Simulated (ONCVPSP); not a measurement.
## Pseudopotential generation for Ho

- system: holmium (Ho, Z = 67), core [Kr] 4d10 5s2, reference valence 4f10 5p6 5d1 6s2, valence charge 19.
- method: ONCV potential, PBEsol, scalar-relativistic, made with ONCVPSP 4.0.1

### The input
```
# ATOM AND REFERENCE CONFIGURATION
# atsym  z   nc   nv     iexc    psfile
  Ho 67.00   10    4  -116133      upf
#
#   n    l    f
    1    0    2.00
    2    0    2.00
    2    1    6.00
    3    0    2.00
    3    1    6.00
    3    2   10.00
    4    0    2.00
    4    1    6.00
    4    2   10.00
    5    0    2.00
    4    3   10.00
    5    1    6.00
    5    2    1.00
    6    0    2.00
#
# PSEUDOPOTENTIAL AND OPTIMIZATION
# lmax
    3
#
#   l,   rc,      ep,       ncon, nbas, qcut
    0    2.75    0.00    4    7    1.90
    1    2.05    0.00    4    9    5.60
    2    3.30    0.00    5   10    4.00
    3    0.75    0.00    4    9   27.70
#
# LOCAL POTENTIAL
# lloc, lpopt,  rc(5),   dvloc0
    3    5    0.75    0.00
#
# VANDERBILT-KLEINMAN-BYLANDER PROJECTORs
# l, nproj, debl
    0    2    1.30
    1    2    2.50
    2    3    1.90
    3    0    2.10
#
# MODEL CORE CHARGE
# icmod, fcfact, rcfact
    3    4.50    1.25
#
# LOG DERIVATIVE ANALYSIS
# epsh1, epsh2, depsh
   -3.00    5.00    0.02
#
# OUTPUT GRID
# rlmax, drl
    6.00    0.01
#
# TEST CONFIGURATIONS
# ncnf
    4
# nvcnf
#   n    l    f
    4
    4    3   11.00
    5    1    6.00
    5    2    0.00
    6    0    2.00
#
    4
    4    3   11.00
    5    1    6.00
    5    2    0.00
    6    0    1.00
#
    4
    4    3   11.00
    5    1    6.00
    5    2    0.00
    6    0    0.00
#
    4
    4    3   10.00
    5    1    6.00
    5    2    0.00
    6    0    0.00
#
```

Launched with:
```bash
oncvpsp.x < Ho.dat > Ho.out
```

### Output (extracts)
```
ONCVPSP  (Optimized Norm-Conservinng Vanderbilt PSeudopotential)
scalar-relativistic version 4.0.1

#   n    l    f        energy (Ha)
    1    0    2.00    -2.0390461E+03
    2    0    2.00    -3.4129236E+02
    2    1    6.00    -3.0240107E+02
    3    0    2.00    -7.6447249E+01
    3    1    6.00    -6.4565462E+01
    3    2   10.00    -4.9487109E+01
    4    0    2.00    -1.5309408E+01
    4    1    6.00    -1.1394362E+01
    4    2   10.00    -6.1074013E+00
    5    0    2.00    -2.0004873E+00
    4    3   10.00    -3.4509441E-01
    5    1    6.00    -1.0712120E+00
    5    2    1.00    -8.1630999E-02
    6    0    2.00    -1.6016531E-01

Reference configufation results
  iterations    32
  all-electron total energy (Ha)   -1.26120775D+04

Begin loop to  construct optimized pseudo wave functions
and semi-local pseudopoentials for all angular momenta

   Wellstate for l =  0  n =  8
     eigenvalue =   1.1398
     asymptotic potential =   1.6398
     half-point radius =  6.0851

Calculating optimized projector #   1

 for l=   0

    Fraction of norm inside rc  0.211845
    Optimizing pswf for qcut=   1.90 a_B^-1,  ecut=   1.80 Ha
    Residual kinetic energy error=  1.89D-03 Ha

    Energy error per electron        Cutoff
         Ha          eV             Ha
         0.01000     0.27211        1.18
         0.00100     0.02721        2.15
         0.00010     0.00272        6.64
         0.00001     0.00027       14.67

Calculating optimized projector #   2

 for l=   0

    Fraction of norm inside rc  0.151014
    Optimizing pswf for qcut=   1.90 a_B^-1,  ecut=   1.80 Ha
    Residual kinetic energy error=  1.21D-01 Ha

    Energy error per electron        Cutoff
         Ha          eV             Ha
         0.01000     0.27211        5.35
         0.00100     0.02721       19.87
         0.00010     0.00272       23.77
         0.00001     0.00027       32.40

   Wellstate for l =  1  n =  7
     eigenvalue =   1.4288
     asymptotic potential =   1.9288
     half-point radius =  4.1026

Calculating optimized projector #   1

 for l=   1

    Fraction of norm inside rc  0.864853
    Optimizing pswf for qcut=   5.60 a_B^-1,  ecut=  15.69 Ha
    Residual kinetic energy error=  1.07D-05 Ha

    Energy error per electron        Cutoff
         Ha          eV             Ha
         0.01000     0.27211        6.01
         0.00100     0.02721        7.60
         0.00010     0.00272       10.11
         0.00001     0.00027       17.02

Calculating optimized projector #   2

 for l=   1

    Fraction of norm inside rc  0.117797
    Optimizing pswf for qcut=   5.60 a_B^-1,  ecut=  15.69 Ha
    Residual kinetic energy error=  8.83D-05 Ha

    Energy error per electron        Cutoff
         Ha          eV             Ha
         0.01000     0.27211        5.95
         0.00100     0.02721        7.89
         0.00010     0.00272       15.68
         0.00001     0.00027       54.27

   Wellstate for l =  2  n =  8
     eigenvalue =   1.8184
     asymptotic potential =   2.3184
     half-point radius =  6.0057

   Wellstate for l =  2  n =  9
     eigenvalue =   3.7184
     asymptotic potential =   4.2184
     half-point radius =  5.2408

Calculating optimized projector #   1

 for l=   2

    Fraction of norm inside rc  0.705266
    Optimizing pswf for qcut=   4.00 a_B^-1,  ecut=   8.01 Ha
    Residual kinetic energy error=  5.76D-05 Ha

    Energy error per electron        Cutoff
         Ha          eV             Ha
         0.01000     0.27211        4.96
         0.00100     0.02721        6.49
         0.00010     0.00272        7.70
         0.00001     0.00027       23.10

Calculating optimized projector #   2

 for l=   2

    Fraction of norm inside rc  0.231427
    Optimizing pswf for qcut=   4.00 a_B^-1,  ecut=   8.01 Ha
    Residual kinetic energy error=  1.87D-03 Ha

    Energy error per electron        Cutoff
         Ha          eV             Ha
         0.01000     0.27211        6.70
         0.00100     0.02721        9.36
         0.00010     0.00272       34.89
         0.00001     0.00027       42.28

Calculating optimized projector #   3

 for l=   2

    Fraction of norm inside rc  0.218510
    Optimizing pswf for qcut=   4.00 a_B^-1,  ecut=   8.01 Ha
    Residual kinetic energy error=  1.47D-02 Ha

    Energy error per electron        Cutoff
         Ha          eV             Ha
         0.01000     0.27211        8.47
         0.00100     0.02721       15.00
         0.00010     0.00272       41.45
         0.00001     0.00027       50.31

Calculating optimized projector #   1

 for l=   3

    Fraction of norm inside rc  0.567052
    Optimizing pswf for qcut=  27.71 a_B^-1,  ecut= 384.06 Ha
    Residual kinetic energy error=  2.01D-06 Ha

    Energy error per electron        Cutoff
         Ha          eV             Ha
         0.01000     0.27211      223.30
         0.00100     0.02721      262.17
         0.00010     0.00272      294.37
         0.00001     0.00027      323.05

Construct Vanderbilt / Kleinmman-Bylander projectors

B matrix Hermiticity error, ll=   0
   1   2   -5.0043E-05

  Orthonormal projector coefficients  3.3471E+01  1.6924E+00

B matrix Hermiticity error, ll=   1
   1   2   -2.7400E-04

  Orthonormal projector coefficients  2.5917E+01  9.8423E-01

B matrix Hermiticity error, ll=   2
   1   2    7.1852E-05
   1   3   -1.6296E-04
   2   3    1.0530E-04

  Orthonormal projector coefficients  8.6711E+00 -1.6562E+00 -7.2870E-01

Model core correction analysis
  based on d2Exc/dn_idn_j

d2excae - all-electron derivatives

   -2.065388D-02   -9.010616D-03   -2.784867D-03   -1.059092D-03
   -9.010449D-03   -2.303085D-02   -1.138362D-02   -2.831149D-03
   -2.784774D-03   -1.138346D-02   -1.787696D-02   -1.677044D-02
   -1.059012D-03   -2.830795D-03   -1.676483D-02   -2.576874D-02

d2excps - pseudofunction derivatives with no core correction

   -4.709271D-02   -1.413212D-02   -2.873822D-03   -6.287329D-04
   -1.413201D-02   -2.588062D-02   -1.223198D-02   -3.279969D-03
   -2.873704D-03   -1.223174D-02   -1.952046D-02   -1.756871D-02
   -6.286499D-04   -3.279669D-03   -1.756309D-02   -2.588158D-02

rms 2nd derivative error    6.918316E-03

rmatch, rhocmatch    0.8793   13.9316

Teter function model core charge with specified parameters

d2excps - pseudofunction derivatives with core correction

   -3.511315D-02   -1.193487D-02   -2.738257D-03   -6.122401D-04
   -1.193466D-02   -2.471252D-02   -1.217828D-02   -3.277545D-03
   -2.738131D-03   -1.217803D-02   -1.954153D-02   -1.757193D-02
   -6.121559D-04   -3.277245D-03   -1.756632D-02   -2.588201D-02

rms 2nd derivative error    3.833524E-03

Pseudoatom total energy -138.013329

Diagnostic tests using Vanderbilt-Kleinman-Bylander pseudopotentials
  1 or more projectors used as specified by nproj input data

   l    rcore       rmatch      e in        delta e   norm test  slope test

   0   2.7565628   2.8402580  -0.1601653  -0.0000000   0.9999997   0.9999967
   0   2.7565628   2.8402580   1.1398347   0.0000003   1.0000873   1.0000873

   1   2.0562070   2.1186379  -1.0712120  -0.0000015   1.0000940   1.0001000
   1   2.0562070   2.1186379   1.4287880   0.0000304   1.0002364   1.0002364

   2   3.3182208   3.4189692  -0.0816310  -0.0000001   1.0000019   1.0000032
   2   3.3182208   3.4189692   1.8183690   0.0000012   1.0001352   1.0001352
   2   3.3182208   3.4189692   3.7183690   0.0000525   1.0000932   1.0000932

   3   0.7526725   0.7755253  -0.3450944   0.0002379   1.0000422   0.9998230

 Testing for bound ghosts
   n   l    E NL Schr. Eq   E Basis Diag.   E Cutoff

       0                      -55.266615     24.44  WARNING - GHOST(-)
       0                      -14.783007     24.44  WARNING - GHOST(-)
   1   0       -0.160165       -0.156036     24.44

       1                      -31.899203     93.71  WARNING - GHOST(-)
   2   1       -1.071213       -1.071079     93.71

       2                      -16.720623     61.54  WARNING - GHOST(-)
   3   2       -0.081631       -0.081115     61.54

 Testing for highly-localized positive-energy ghosts
       l    <radius>/rc     E Basis Diag.   E Cutoff

       0        0.388417        0.316195     24.44  WARNING - GHOST(+)

       1        0.853009        5.635295     93.71  WARNING - GHOST(+)

Test configuration 0

   n   l     f        eae           eps        diff
   1   0  2.0000-2039.04607935
   2   0  2.0000 -341.29236296
   2   1  6.0000 -302.40106949
   3   0  2.0000  -76.44724871
   3   1  6.0000  -64.56546229
   3   2 10.0000  -49.48710911
   4   0  2.0000  -15.30940750
   4   1  6.0000  -11.39436200
   4   2 10.0000   -6.10740131
   5   0  2.0000   -2.00048733
   4   3 10.0000   -0.34509441   -0.34485650    2.38D-04
   5   1  6.0000   -1.07121196   -1.07121342   -1.46D-06
   5   2  1.0000   -0.08163100   -0.08163111   -1.11D-07
   6   0  2.0000   -0.16016531   -0.16016536   -4.90D-08

    Total energies and differences
      AE_ref= -1.26120775D+04  AE_tst= -1.26120775D+04  dif=  0.00D+00
      PS_ref= -1.38013329D+02  PS_tst= -1.38013329D+02  dif= -5.68D-14
      PSP excitation error=  5.68D-14

Test configuration 1

psatom: WARNING lschvkbb convergence error n,l,iter=   4   3   1
ea(ii),et,emin,emax -1.171634E-01 -1.054471E-01 -1.054471E-01 -1.054471E-01
run_config: WARNING for fully non-local PS atom, stg. 2
 WARNING no output for configuration 2

Test configuration 2

   n   l     f        eae           eps        diff
   1   0  2.0000-2039.04438401
   2   0  2.0000 -341.27146342
   2   1  6.0000 -302.38297430
   3   0  2.0000  -76.39710232
   3   1  6.0000  -64.51588035
   3   2 10.0000  -49.44040115
   4   0  2.0000  -15.27140139
   4   1  6.0000  -11.36169726
   4   2 10.0000   -6.08333050
   5   0  2.0000   -2.09512120
   4   3 11.0000   -0.35670689   -0.34018914    1.65D-02
   5   1  6.0000   -1.19339081   -1.18600475    7.39D-03
   6   0  1.0000   -0.32856228   -0.33275739   -4.20D-03

    Total energies and differences
      AE_ref= -1.26120775D+04  AE_tst= -1.26120151D+04  dif=  6.24D-02
      PS_ref= -1.38013329D+02  PS_tst= -1.37936715D+02  dif=  7.66D-02
      PSP excitation error= -1.42D-02

Test configuration 3

   n   l     f        eae           eps        diff
   1   0  2.0000-2039.32577352
   2   0  2.0000 -341.55095670
   2   1  6.0000 -302.66266792
   3   0  2.0000  -76.67443656
   3   1  6.0000  -64.79325379
   3   2 10.0000  -49.71797017
   4   0  2.0000  -15.54956287
   4   1  6.0000  -11.64016557
   4   2 10.0000   -6.36222479
   5   0  2.0000   -2.37802620
   4   3 11.0000   -0.63602049   -0.61496744    2.11D-02
   5   1  6.0000   -1.47415241   -1.46578770    8.36D-03

    Total energies and differences
      AE_ref= -1.26120775D+04  AE_tst= -1.26115851D+04  dif=  4.92D-01
      PS_ref= -1.38013329D+02  PS_tst= -1.37501280D+02  dif=  5.12D-01
      PSP excitation error= -1.97D-02

Test configuration 4

psatom: WARNING lschvkbb convergence error n,l,iter=   3   2   4
ea(ii),et,emin,emax -8.968786E-02 -9.865664E-02 -9.865664E-02 -9.865664E-02
run_config: WARNING for fully non-local PS atom, stg. 1
 WARNING no output for configuration 5
```

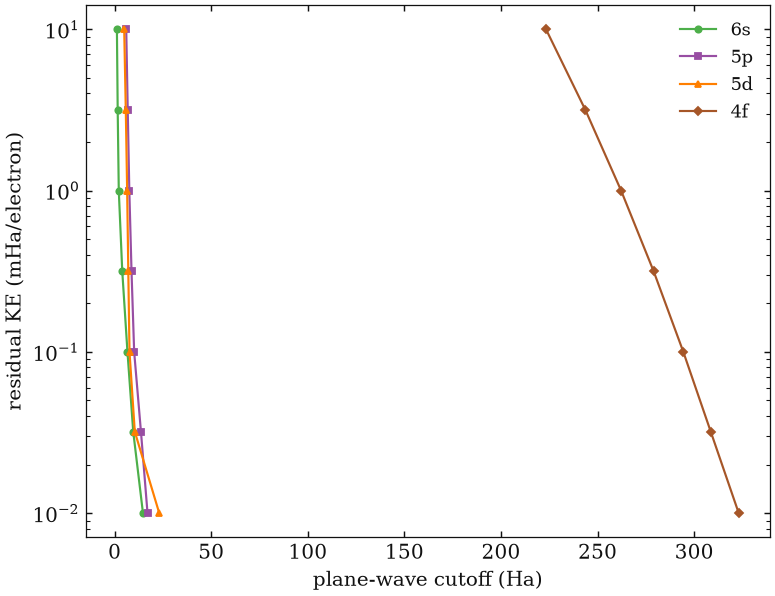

Figure 1. Residual kinetic energy of the pseudo-waves (the first of each channel, and further valence shells) beyond the plane-wave cutoff, as the generator prints it.

- Hardest wave at 1 mHa per electron: 4f, with rc = 0.75 bohr and qcut = 27.7 1/bohr. The optimisation minimises, but can't always remove, the kinetic energy above qcut²/2 = 383.6 Ha, and a larger rc would as a rule soften the wave at some cost in transferability.
- Cutoffs for 1 mHa per electron: 4f: 262 Ha; 5p: 7.6 Ha; 5d: 6.5 Ha; 6s: 2.1 Ha.
- Cutoffs for the occupied states: 262 Ha for 1 mHa and 294 Ha for 0.1 mHa per electron. The first is set by 4f. The potential isn't sound: its ghost test gives GHOST(-) flagged for s at -1503.9 eV, s at -402.3 eV, p at -868.0 eV, d at -455.0 eV; GHOST(+) flagged for s at 8.6 eV, p at 153.3 eV.

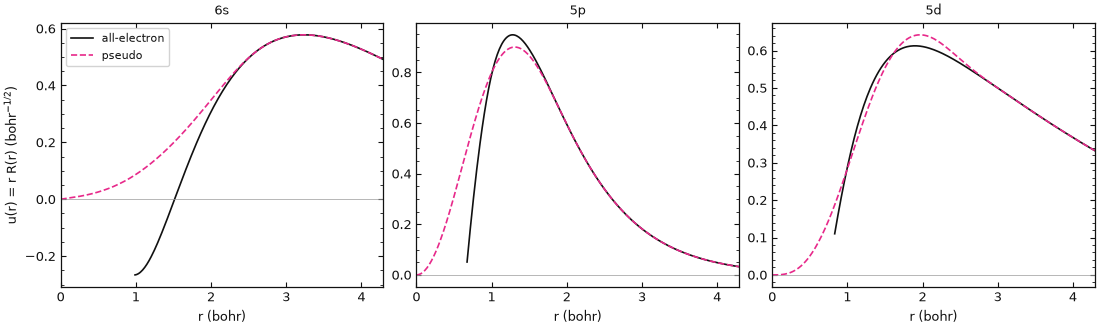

Figure 2. All-electron valence functions (solid) with their pseudo partners (dashed). The innermost oscillations of some all-electron curves aren't drawn. Reference configuration 4f10 5p6 5d1 6s2.

- Matching radii: 6s at 2.75 bohr; 5p at 2.05 bohr; 5d at 3.30 bohr. The curves merge smoothly, so the plot gives these only roughly.
- Nodes of the pseudo-waves: 6s has no node; 5p has no node; 5d has no node.

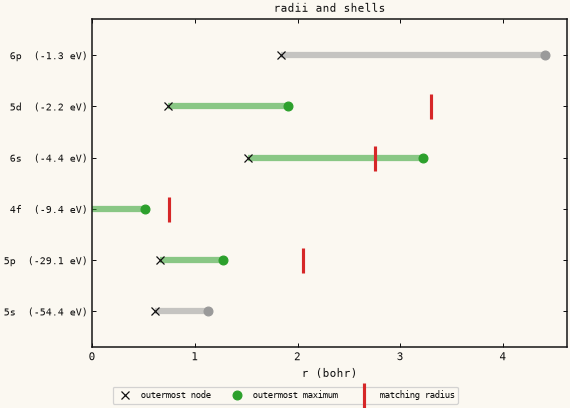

Figure 3. Outer shells of the all-electron reference atom: each bar runs from the outermost node (or the nucleus) to the outermost maximum of u(r); the tick is the radius chosen for the pseudo-wave. Shells without a tick have no pseudo-wave of their own. Levels, nodes and maxima are from ld1.x, scalar-relativistic.

- Radii against the shells: 5p: 2.05 bohr, outside the maximum; 4f: 0.75 bohr, outside the maximum; 6s: 2.75 bohr, between node and maximum; 5d: 3.30 bohr, outside the maximum.

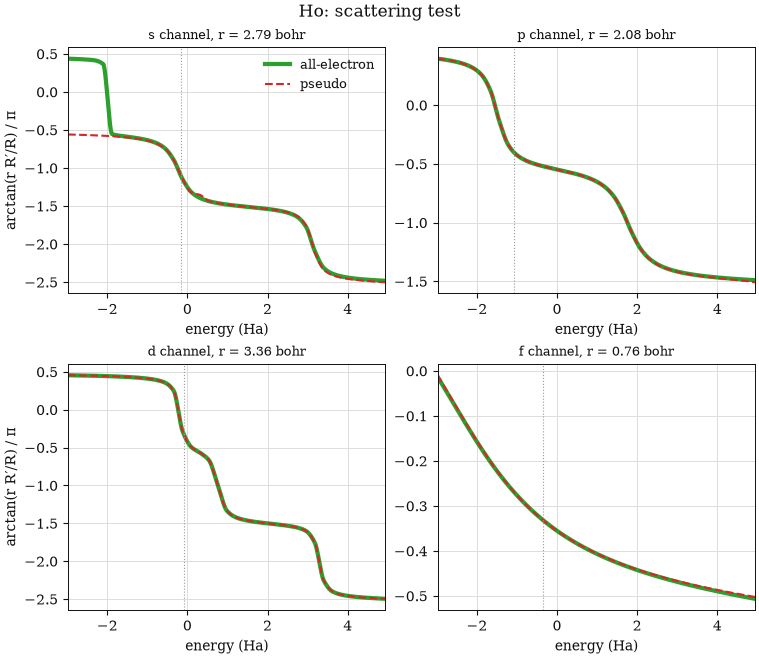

Figure 4. Unwrapped phase arctan(r R′/R) in units of π against energy, all-electron (solid) and pseudo (dashed); the pseudo phase is matched to the all-electron one at the reference energy. Here R(r) is the radial function. A near-vertical step is a level narrower than the spacing of the points behind the curves. The dotted line marks the reference energy of the channel.

- Ghost states: Going away from the reference energies, the phases part by more than π/2 in: s at about -2.0 Ha (below its reference energy, pseudo phase lower, at the 5s core level, which only the all-electron atom has). Such a step is either a state that only one of the two atoms has or an ordinary level shifted in energy. The separate test gives: GHOST(-) flagged for s at -1503.9 eV, s at -402.3 eV, p at -868.0 eV, d at -455.0 eV; GHOST(+) flagged for s at 8.6 eV, p at 153.3 eV. The bound ghosts lie below the range of the plot.
- Range over which the phases agree within 0.05 rad: s: between about -1.7 and 0.3 Ha; p: up to about 4.9 Ha; d: over the whole range drawn; f: over the whole range drawn.

### Key numbers

- outcome: generated, with a ghost state
- cutoffs needed: 262 Ha and 294 Ha (the cutoffs at which the residual kinetic energy of the hardest occupied pseudo-wave falls to 1 and 0.1 mHa per electron)
- ghost test: GHOST(-) flagged for s at -1503.9 eV, s at -402.3 eV, p at -868.0 eV, d at -455.0 eV; GHOST(+) flagged for s at 8.6 eV, p at 153.3 eV
- configuration tests: 2 of 4 tests not solved
- rms error of d²Exc/dni dnj: 6.92 mHa without and 3.83 mHa with the model core
- largest excitation error among the tests solved: -536 meV (all-electron minus pseudo) for 4f11 5p6 5d0 6s0
- range over which the phases arctan(r R′/R) at the test radius agree within 0.05 rad (a looser test near the poles than one of phase shifts): s: between about -1.7 and 0.3 Ha; p: up to about 4.9 Ha; d: over the whole range computed; f: over the whole range computed
- hardware: 1 CPU thread, shared host
- wall time: 5 s

### Notes

The potential has a bound ghost state, so it can't be used as it stands. An excitation error of 536 meV in its own tests makes this a poorly transferable potential. Warnings of the program, in the generation or the tests: psatom: WARNING lschvkbb convergence error n,l,iter= 3 2 4; psatom: WARNING lschvkbb convergence error n,l,iter= 4 3 1.
